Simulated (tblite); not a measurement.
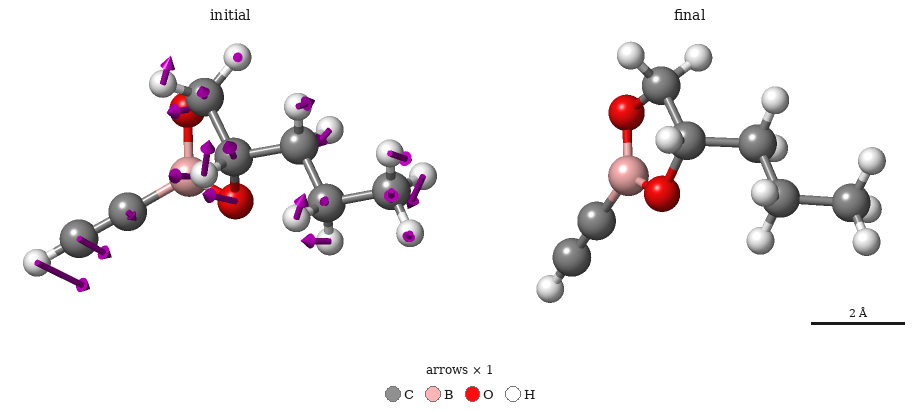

The structure of C7H11BO2 before (left) and after (right) a relaxation, at one scale. The purple arrows give the displacements, at their true length.

Style: ball-and-stick. Shown at a tilt.

These are results of GFN2-xTB geometry optimisation, gas phase (tblite), not measurements. 

Q: What changed between the two?

A: After 113 geometry steps the energy has fallen by 129.6 kJ/mol. The atom that moves furthest after the best rigid fit is an H atom (1.81 Å). Largest moves by element: H 1.81 Å, O 1.15 Å, C 1.08 Å, B 0.85 Å. Near-neighbour distances that change, for instance: B–O 1.463 → 1.364 Å, B–O 1.444 → 1.367 Å, C–H 1.117 → 1.088 Å, B–C 1.536 → 1.520 Å. Among the angles between lasting bonds that change: B–O–C 101.3° → 109.1°, B–O–C 102.2° → 108.5°, C–B–O 117.3° → 123.4°. Groups turn about C–O by about 20°. The run took 0.91 s on 1 thread of Arm Neoverse V1, on a shared host.
